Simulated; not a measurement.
# C2H7FN with multiplicity 2: reaction (H-abstraction), part 4 of 4

Aim: the minimum-energy path and barrier of the reaction (H-abstraction). The ends are relaxed first, then joined by a nudged elastic band. Meant to form: H1–C4; to break: N2–H1. The start is a guess near the saddle point, from which both ends are pulled out.

UKS PBE0/def2-SVP. Earlier steps stand in the parts before.

**13. Another band, settings changed**

crystal.atoms and neb.final_atoms are the typed geometries, not the relaxed ends. With 9 inner images the band has 11 in all. The start path is listed, through a guess of the saddle.

The input, input.yaml:

```yaml
crystal:
  periodic: [false, false, false]
  atoms:
    - { symbol: H, position_ang: [-0.1861, 0.285, -0.6117] }
    - { symbol: "N", position_ang: [1.0957, 0.0589, -0.2817] }
    - { symbol: C, position_ang: [1.1959, -0.1599, 1.1252] }
    - { symbol: C, position_ang: [-1.5409, 0.3751, -0.9227] }
    - { symbol: F, position_ang: [-1.9724, -0.889, -1.1533] }
    - { symbol: H, position_ang: [1.3195, -0.7984, -0.7852] }
    - { symbol: H, position_ang: [2.2486, -0.3352, 1.3753] }
    - { symbol: H, position_ang: [0.8643, 0.7368, 1.6494] }
    - { symbol: H, position_ang: [0.6302, -1.0272, 1.4943] }
    - { symbol: H, position_ang: [-1.6054, 0.9647, -1.8306] }
    - { symbol: H, position_ang: [-2.0494, 0.7893, -0.059] }
magnetization:
  spin_polarized: true
  initial_magnetization: 1
basis:
  gaussian: { orbitals: def2-SVP }
hamiltonian:
  xc: pbe0
neb:
  order_check: false
  images: 9
  f_tol: 0.05
  max_iterations: 60
  final_atoms:
    - { symbol: H, position_ang: [-0.1861, 0.285, -0.6117] }
    - { symbol: "N", position_ang: [1.0957, 0.0589, -0.2817] }
    - { symbol: C, position_ang: [1.1959, -0.1599, 1.1252] }
    - { symbol: C, position_ang: [-1.5409, 0.3751, -0.9227] }
    - { symbol: F, position_ang: [-1.9724, -0.889, -1.1533] }
    - { symbol: H, position_ang: [1.3195, -0.7984, -0.7852] }
    - { symbol: H, position_ang: [2.2486, -0.3352, 1.3753] }
    - { symbol: H, position_ang: [0.8643, 0.7368, 1.6494] }
    - { symbol: H, position_ang: [0.6302, -1.0272, 1.4943] }
    - { symbol: H, position_ang: [-1.6054, 0.9647, -1.8306] }
    - { symbol: H, position_ang: [-2.0494, 0.7893, -0.059] }
  initial_path:
    images:
      - { positions_ang: [[-0.1861, 0.285, -0.6117], [1.0957, 0.0589, -0.2817], [1.1959, -0.1599, 1.1252], [-1.5409, 0.3751, -0.9227], [-1.9724, -0.889, -1.1533], [1.3195, -0.7984, -0.7852], [2.2486, -0.3352, 1.3753], [0.8643, 0.7368, 1.6494], [0.6302, -1.0272, 1.4943], [-1.6054, 0.9647, -1.8306], [-2.0494, 0.7893, -0.059]] }
      - { positions_ang: [[-0.1861, 0.285, -0.6117], [1.0957, 0.0589, -0.2817], [1.1959, -0.1599, 1.1252], [-1.5409, 0.3751, -0.9227], [-1.9724, -0.889, -1.1533], [1.3195, -0.7984, -0.7852], [2.2486, -0.3352, 1.3753], [0.8643, 0.7368, 1.6494], [0.6302, -1.0272, 1.4943], [-1.6054, 0.9647, -1.8306], [-2.0494, 0.7893, -0.059]] }
      - { positions_ang: [[-0.1861, 0.285, -0.6117], [1.0957, 0.0589, -0.2817], [1.1959, -0.1599, 1.1252], [-1.5409, 0.3751, -0.9227], [-1.9724, -0.889, -1.1533], [1.3195, -0.7984, -0.7852], [2.2486, -0.3352, 1.3753], [0.8643, 0.7368, 1.6494], [0.6302, -1.0272, 1.4943], [-1.6054, 0.9647, -1.8306], [-2.0494, 0.7893, -0.059]] }
      - { positions_ang: [[-0.1861, 0.285, -0.6117], [1.0957, 0.0589, -0.2817], [1.1959, -0.1599, 1.1252], [-1.5409, 0.3751, -0.9227], [-1.9724, -0.889, -1.1533], [1.3195, -0.7984, -0.7852], [2.2486, -0.3352, 1.3753], [0.8643, 0.7368, 1.6494], [0.6302, -1.0272, 1.4943], [-1.6054, 0.9647, -1.8306], [-2.0494, 0.7893, -0.059]] }
      - { positions_ang: [[-0.1861, 0.285, -0.6117], [1.0957, 0.0589, -0.2817], [1.1959, -0.1599, 1.1252], [-1.5409, 0.3751, -0.9227], [-1.9724, -0.889, -1.1533], [1.3195, -0.7984, -0.7852], [2.2486, -0.3352, 1.3753], [0.8643, 0.7368, 1.6494], [0.6302, -1.0272, 1.4943], [-1.6054, 0.9647, -1.8306], [-2.0494, 0.7893, -0.059]] }
      - { positions_ang: [[-0.1861, 0.285, -0.6117], [1.0957, 0.0589, -0.2817], [1.1959, -0.1599, 1.1252], [-1.5409, 0.3751, -0.9227], [-1.9724, -0.889, -1.1533], [1.3195, -0.7984, -0.7852], [2.2486, -0.3352, 1.3753], [0.8643, 0.7368, 1.6494], [0.6302, -1.0272, 1.4943], [-1.6054, 0.9647, -1.8306], [-2.0494, 0.7893, -0.059]] }
      - { positions_ang: [[-0.1861, 0.285, -0.6117], [1.0957, 0.0589, -0.2817], [1.1959, -0.1599, 1.1252], [-1.5409, 0.3751, -0.9227], [-1.9724, -0.889, -1.1533], [1.3195, -0.7984, -0.7852], [2.2486, -0.3352, 1.3753], [0.8643, 0.7368, 1.6494], [0.6302, -1.0272, 1.4943], [-1.6054, 0.9647, -1.8306], [-2.0494, 0.7893, -0.059]] }
      - { positions_ang: [[-0.1861, 0.285, -0.6117], [1.0957, 0.0589, -0.2817], [1.1959, -0.1599, 1.1252], [-1.5409, 0.3751, -0.9227], [-1.9724, -0.889, -1.1533], [1.3195, -0.7984, -0.7852], [2.2486, -0.3352, 1.3753], [0.8643, 0.7368, 1.6494], [0.6302, -1.0272, 1.4943], [-1.6054, 0.9647, -1.8306], [-2.0494, 0.7893, -0.059]] }
      - { positions_ang: [[-0.1861, 0.285, -0.6117], [1.0957, 0.0589, -0.2817], [1.1959, -0.1599, 1.1252], [-1.5409, 0.3751, -0.9227], [-1.9724, -0.889, -1.1533], [1.3195, -0.7984, -0.7852], [2.2486, -0.3352, 1.3753], [0.8643, 0.7368, 1.6494], [0.6302, -1.0272, 1.4943], [-1.6054, 0.9647, -1.8306], [-2.0494, 0.7893, -0.059]] }
      - { positions_ang: [[-0.1861, 0.285, -0.6117], [1.0957, 0.0589, -0.2817], [1.1959, -0.1599, 1.1252], [-1.5409, 0.3751, -0.9227], [-1.9724, -0.889, -1.1533], [1.3195, -0.7984, -0.7852], [2.2486, -0.3352, 1.3753], [0.8643, 0.7368, 1.6494], [0.6302, -1.0272, 1.4943], [-1.6054, 0.9647, -1.8306], [-2.0494, 0.7893, -0.059]] }
      - { positions_ang: [[-0.1861, 0.285, -0.6117], [1.0957, 0.0589, -0.2817], [1.1959, -0.1599, 1.1252], [-1.5409, 0.3751, -0.9227], [-1.9724, -0.889, -1.1533], [1.3195, -0.7984, -0.7852], [2.2486, -0.3352, 1.3753], [0.8643, 0.7368, 1.6494], [0.6302, -1.0272, 1.4943], [-1.6054, 0.9647, -1.8306], [-2.0494, 0.7893, -0.059]] }
```

Run with:

```console
$ dft run input.yaml --threads 2 --pin off --max-ram 3072MiB --backend cpu --events-out ev --progress --plain --runs-dir out
```

The program printed:

```text
Error: invalid value for `neb.final_atoms`: is identical to crystal.atoms — the two endpoints must differ for a path to exist
```

Wall time 0.02 s (2 threads of Arm Neoverse N1, shared host); peak memory 0.27 GiB.

The input was refused before any calculation.

**14. Dynamics from the top**

It starts at the highest inner image of the first converged band: 200 steps of 0.5 fs at constant energy, with velocities drawn for 300 K.

The input, input.yaml:

```yaml
crystal:
  periodic: [false, false, false]
  atoms:
    - { symbol: H, position_ang: [-0.111693, 0.556111, -0.57829] }
    - { symbol: "N", position_ang: [1.078854, 0.407132, -0.240265] }
    - { symbol: C, position_ang: [1.056314, -0.26896, 1.036474] }
    - { symbol: C, position_ang: [-1.410826, 0.318469, -0.853866] }
    - { symbol: F, position_ang: [-1.770195, -0.824048, -0.228237] }
    - { symbol: H, position_ang: [1.383963, -0.270287, -0.948609] }
    - { symbol: H, position_ang: [2.08598, -0.548205, 1.324237] }
    - { symbol: H, position_ang: [0.675173, 0.409198, 1.81621] }
    - { symbol: H, position_ang: [0.446482, -1.192598, 1.065388] }
    - { symbol: H, position_ang: [-1.488849, 0.222947, -1.948053] }
    - { symbol: H, position_ang: [-1.945202, 1.190344, -0.44499] }
magnetization:
  spin_polarized: true
  initial_magnetization: 1
basis:
  gaussian: { orbitals: def2-SVP }
hamiltonian:
  xc: pbe0
md:
  timestep: 0.5
  n_steps: 200
  ensemble: nve
  temperature: 300.0
  initial_velocities: maxwell_boltzmann
  seed: 5572
```

Run with:

```console
$ dft run input.yaml --threads 2 --pin off --max-ram 3072MiB --backend cpu --events-out ev --progress --plain --runs-dir out
```

The program printed, shortened:

```text
Warning: RAYON_NUM_THREADS=2 ignored (pool sized by the plan → 2); use --threads N
[...]
[... 1 set-up line as earlier in the session ...]
[...]
1021 factors; integrals over basis functions are off by at most 3.8e-4 eV
[...]
mean field -6380.29589506 eV, -234.4715494236 hartree, gradient 1.0e-5 eV, S^2 0.758323; 0 other end points of the search recorded, 0 dependent functions left out
[...]
reference -6380.29591878 eV, -234.4715502953 hartree; 18, 17 occupied and 73, 74 virtual orbitals, 1021 factors
[...]
md step    96: t =    48.00 fs  T =   445.1 K  F+E_penalty+E_count = -6380.46324664 eV  E_kin = 0.517770 eV  conserved = -6379.94547650 eV  (35 SCF iters)
md step    97: t =    48.50 fs  T =   446.9 K  F+E_penalty+E_count = -6380.46561817 eV  E_kin = 0.519879 eV  conserved = -6379.94573928 eV  (31 SCF iters)
md step    98: t =    49.00 fs  T =   448.0 K  F+E_penalty+E_count = -6380.46717864 eV  E_kin = 0.521169 eV  conserved = -6379.94600966 eV  (35 SCF iters)
```

**15. The log goes on: dynamics from the highest image of the converged band**

Output, continued, shortened:

```text
md step    99: t =    49.50 fs  T =   445.3 K  F+E_penalty+E_count = -6380.46421116 eV  E_kin = 0.518050 eV  conserved = -6379.94616149 eV  (34 SCF iters)
[...]
md step   124: t =    62.00 fs  T =   428.6 K  F+E_penalty+E_count = -6380.44248967 eV  E_kin = 0.498574 eV  conserved = -6379.94391596 eV  (33 SCF iters)
[...]
Atom 7 at     0.969275     0.722895     1.843635 Å, force     0.616879    -1.007434    -1.362793 eV/Å
Atom 8 at     0.223435    -0.529603     0.814284 Å, force    -0.736591    -0.201662    -0.243857 eV/Å
Atom 9 at    -2.768859     0.220920    -1.937250 Å, force    -0.095033    -0.003795    -0.258213 eV/Å
Atom 10 at    -3.029759     0.859708    -0.104883 Å, force     0.012886    -0.078613    -0.194821 eV/Å
Dipole moment:    -0.454575    -0.018675    -0.256214 e Å
```

Wall time 15 min (2 threads of Arm Neoverse N1, shared host); peak memory 0.27 GiB.

**16. What the atoms did**

The trajectory, every 11 steps (energies from step 0):

```tsv
time (fs)	T (K)	potential energy change (meV/atom)	total energy change (meV/atom)	H1–C4 (Å)	N2–H1 (Å)
0.0	300	0.0	0.00	1.35	1.25
5.5	141	16.9	0.09	1.37	1.21
11.0	260	4.2	-0.01	1.51	1.05
16.5	340	-4.3	-0.01	1.59	1.07
22.0	346	-4.9	-0.03	1.77	1.04
27.5	411	-11.7	-0.01	1.97	1.05
33.0	428	-13.4	0.07	2.19	0.96
38.5	399	-10.3	0.13	2.26	1.08
44.0	502	-21.2	0.10	2.44	0.97
49.5	445	-15.3	0.07	2.52	1.06
55.0	504	-21.5	0.05	2.75	1.03
60.5	530	-24.3	-0.01	2.98	1.00
66.0	420	-12.5	0.17	3.10	1.06
71.5	449	-15.6	0.17	3.27	0.97
77.0	396	-9.9	0.22	3.35	1.06
82.5	465	-17.3	0.12	3.50	1.01
88.0	468	-17.6	0.12	3.63	1.01
93.5	401	-10.5	0.14	3.75	1.06
99.0	430	-13.6	0.16	3.95	0.98
100.0	455	-16.2	0.13	3.98	0.98
```

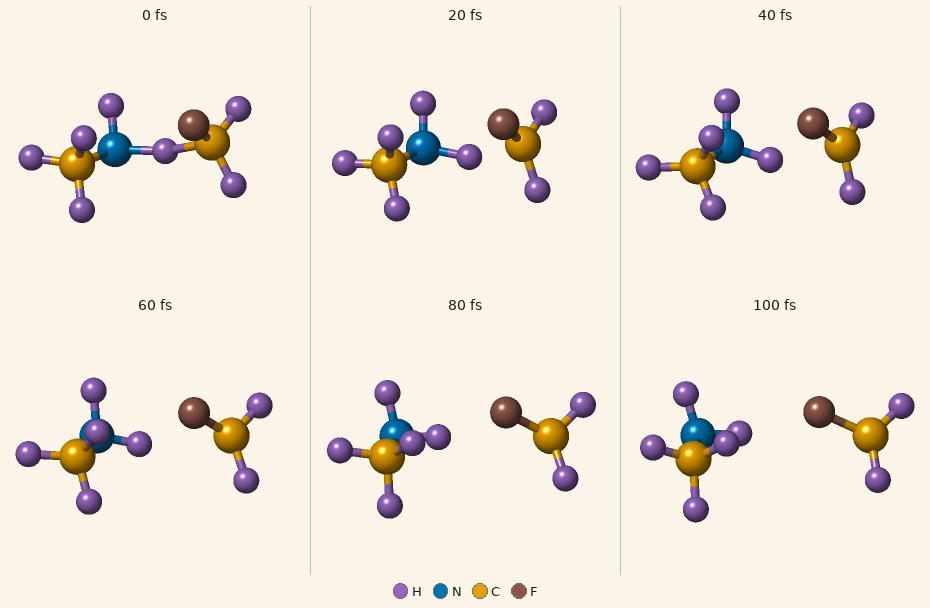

The system at six times, viewed from a free direction. Sticks join atoms within a bonding distance in each frame.

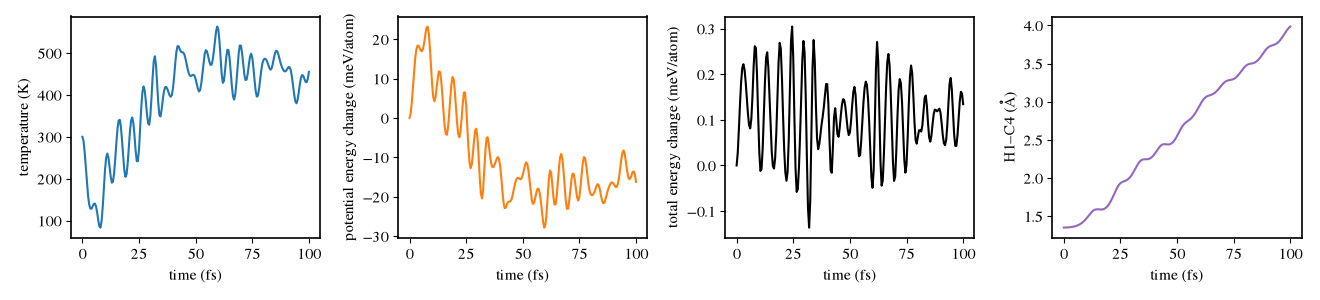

Time series of the run, each on its own scale.

The last frame stands with the bonds of end A.

**17. A trajectory let go at the top**

It starts at the highest inner image of the first converged band: 200 steps of 0.5 fs at constant energy, with velocities drawn for 100 K.

input.yaml: that of step 14 with these lines changed.

```diff
@@ -25,4 +25,4 @@
   ensemble: nve
-  temperature: 300.0
+  temperature: 100.0
   initial_velocities: maxwell_boltzmann
-  seed: 5572
+  seed: 5573
```

Run with:

```console
$ dft run input.yaml --threads 2 --pin off --max-ram 3072MiB --backend cpu --events-out ev --progress --plain --runs-dir out
```

The program printed, shortened:

```text
Warning: RAYON_NUM_THREADS=2 ignored (pool sized by the plan → 2); use --threads N
[...]
[... 1 set-up line as earlier in the session ...]
[...]
1021 factors; integrals over basis functions are off by at most 3.8e-4 eV
[...]
mean field -6380.29589506 eV, -234.4715494236 hartree, gradient 1.0e-5 eV, S^2 0.758323; 0 other end points of the search recorded, 0 dependent functions left out
[...]
reference -6380.29591878 eV, -234.4715502953 hartree; 18, 17 occupied and 73, 74 virtual orbitals, 1021 factors
[...]
md step    96: t =    48.00 fs  T =   475.3 K  F+E_penalty+E_count = -6380.73293976 eV  E_kin = 0.552955 eV  conserved = -6380.17998474 eV  (35 SCF iters)
md step    97: t =    48.50 fs  T =   454.3 K  F+E_penalty+E_count = -6380.70810605 eV  E_kin = 0.528456 eV  conserved = -6380.17964957 eV  (37 SCF iters)
md step    98: t =    49.00 fs  T =   434.2 K  F+E_penalty+E_count = -6380.68443793 eV  E_kin = 0.505088 eV  conserved = -6380.17935035 eV  (32 SCF iters)
```

**18. The output, continued: dynamics from the highest image of the converged band**

Output, continued, shortened:

```text
md step    99: t =    49.50 fs  T =   419.0 K  F+E_penalty+E_count = -6380.66659600 eV  E_kin = 0.487480 eV  conserved = -6380.17911632 eV  (32 SCF iters)
[...]
md step   124: t =    62.00 fs  T =   425.7 K  F+E_penalty+E_count = -6380.67463799 eV  E_kin = 0.495264 eV  conserved = -6380.17937399 eV  (31 SCF iters)
[...]
Atom 7 at     1.272404     0.797424     1.808504 Å, force     0.135105    -0.249042    -0.118762 eV/Å
Atom 8 at     0.206830    -0.178826     0.813838 Å, force     0.204010    -0.155234     0.121717 eV/Å
Atom 9 at    -3.191647    -0.159207    -1.728388 Å, force    -0.480956    -0.585936    -0.841939 eV/Å
Atom 10 at    -3.311983     0.379259    -0.079486 Å, force    -1.014163     0.146966     1.217967 eV/Å
Dipole moment:    -0.436481    -0.066744     0.087666 e Å
```

It took 15 min on 2 threads of Arm Neoverse N1, shared host; peak memory 0.27 GiB.

**19. Frames and traces**

The trajectory, every 15 steps (energies from step 0):

```tsv
time (fs)	T (K)	potential energy change (meV/atom)	total energy change (meV/atom)	H1–C4 (Å)	N2–H1 (Å)
0.0	100	0.0	0.00	1.35	1.25
7.5	127	-2.9	-0.04	1.11	1.46
15.0	208	-11.4	0.02	1.20	1.52
22.5	321	-23.3	0.09	1.03	1.83
30.0	450	-37.0	-0.02	1.16	1.98
37.5	447	-36.7	-0.01	1.17	2.35
45.0	461	-38.1	0.04	1.04	2.65
52.5	489	-41.2	-0.08	1.11	2.86
60.0	432	-35.1	0.01	1.18	3.23
67.5	439	-35.9	-0.05	1.07	3.49
75.0	450	-37.1	-0.07	1.07	3.72
82.5	383	-29.9	0.01	1.17	4.01
90.0	413	-33.1	-0.03	1.10	4.27
97.5	408	-32.6	-0.02	1.05	4.55
100.0	413	-33.1	-0.03	1.08	4.65
```

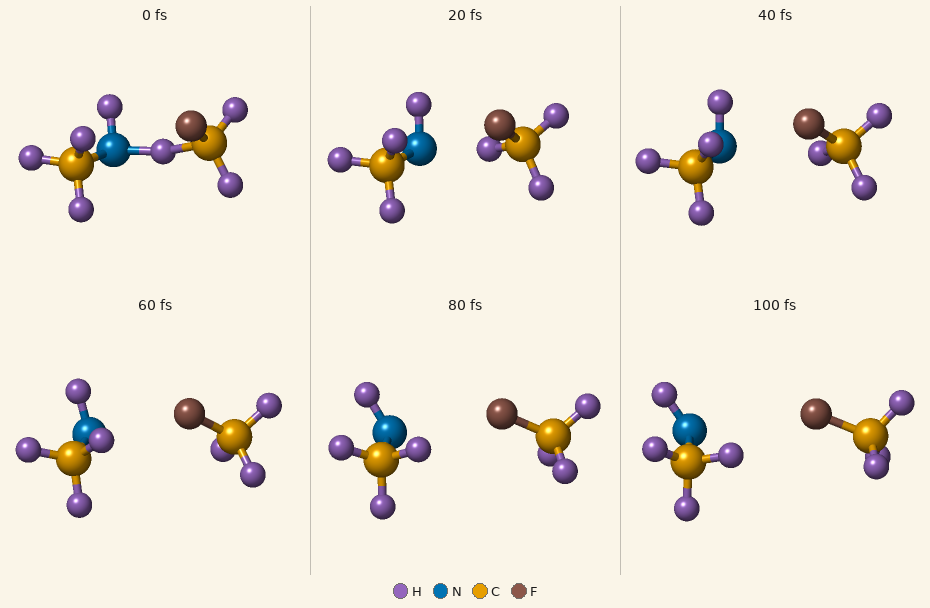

Six frames of the run, seen from a free direction. Sticks join atoms within a bonding distance in each frame.

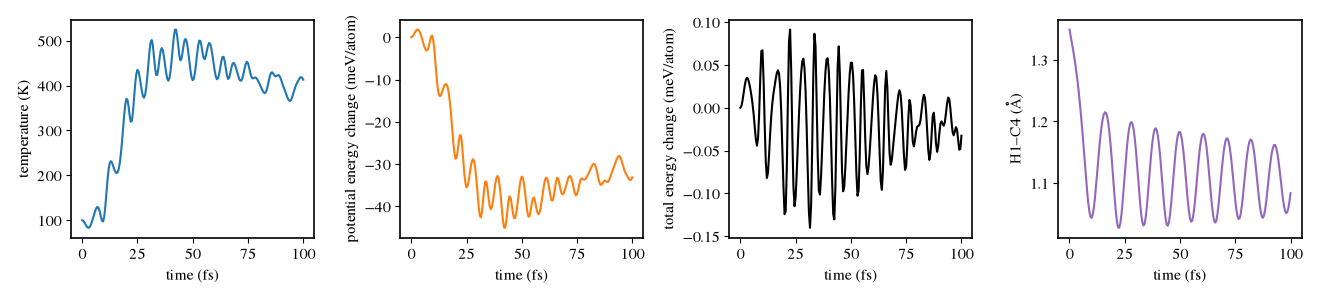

Time series of the run, each on its own scale.

The last frame stands with the bonds of end B.

**20. What came out**

This closing draws on all 4 parts.

| quantity | value |
| --- | --- |
| end A | 19 moves, 0.030 eV lower |
| end B | 6 moves, 0.016 eV lower |
| first band: barrier forwards | 0.46 eV |
| first band: barrier backwards | 0.57 eV |
| first band: second end relative to first | -0.112 eV |
| first band: highest image | 5 of 0 to 10, climbing |
| first band: band iterations | 16 |
| pieces at the ends | CH2F + CH5N → CH3F + CH4N |
| imaginary modes at the top | 1671i cm⁻¹ |
| second band | refused |
| trajectory at 300 K, after 100 fs | with the bonds of end A, at 455 K |
| trajectory at 100 K, after 100 fs | with the bonds of end B, at 413 K |

**Reading.** In the first band: the barrier from the first end is 0.46 eV, 18 times kT at 300 K. Going back costs 0.57 eV, since the second end is 0.11 eV below the first. By distance, end A alone has H1–N2 and end B alone has H1–C4. One imaginary mode, as a first-order saddle point has. Zero-point energy and entropy are left out.
